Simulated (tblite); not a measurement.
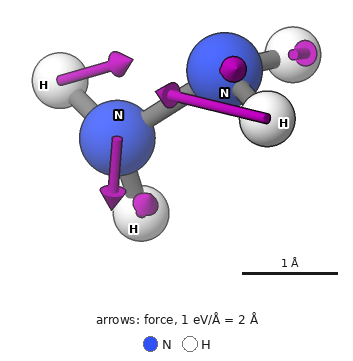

Starting geometry of N2H4 with the computed forces as purple arrows. A ball-and-stick model, seen at a tilt.

These are results of tblite 0.8.0, GFN2-xTB geometry optimisation, gas phase, not measurements. 

**What follows when this structure is relaxed?**

It isn't relaxed: the largest force vector, on an H atom, is 0.83 eV/Å. The final displacements follow the starting forces only in part (cosine between the two patterns 0.63). An H atom moves most after the best rigid fit: 0.054 Å. Largest moves by element: H 0.054 Å, N 0.021 Å. Near-neighbour distances that change, for instance: H–N 1.024 → 1.016 Å. Bond angles that change, for instance: N–N–H 111.2° → 107.7°, H–N–H 105.7° → 108.3°. Over 19 geometry steps the energy falls by 0.035 eV.
